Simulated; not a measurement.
# Transmission over the surface Brillouin zone: Sc(0001) / 1 x (1 Zr(0001), 1 Sc(0001)) / Sc(0001)

Electrons pass Sc(0001) / 1 x (1 Zr(0001), 1 Sc(0001)) / Sc(0001) along the stacking direction (PBE). Each point is one wave vector in the plane, which is kept on the way through; one spin is counted, at 0.01 eV from the Fermi level. The mesh has 26 × 26 points. All parts share one lattice in the plane, so those that would have another are stretched or squeezed there. The atoms stand where they were built, without relaxation.

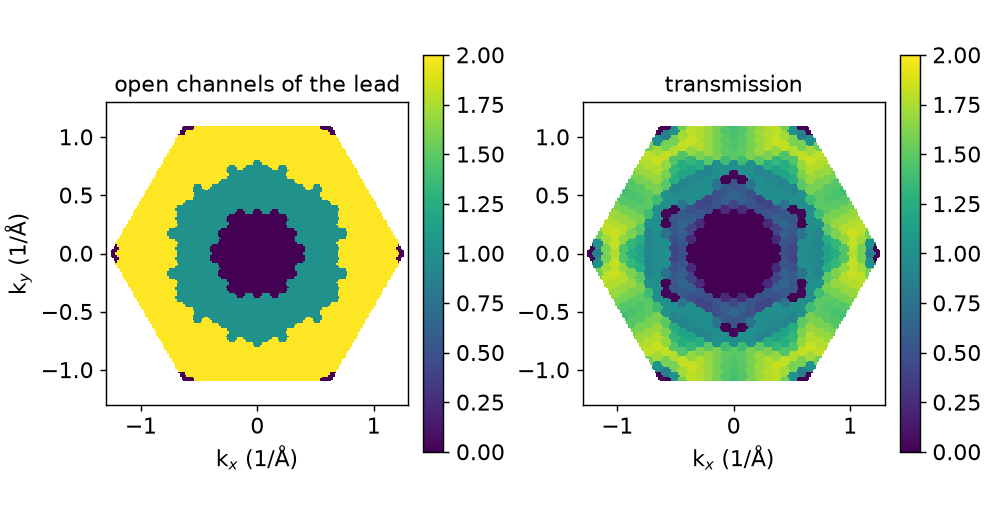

Averaged over the zone the lead offers 1.46 channels a cell and 1.1 pass, 73 %. Over 12 % of the zone the lead has no channel at this energy, so nothing can pass there.

Unless a measurement is named, the values are calculated.

The run (SCF and transmission, PBE, ZrSc9, 10 atoms, k-mesh 13×13×1, cutoff 420 eV) took 2.5 min on 4 threads of Intel Xeon Platinum 8375C at 2.90GHz (Ice Lake), shared host.
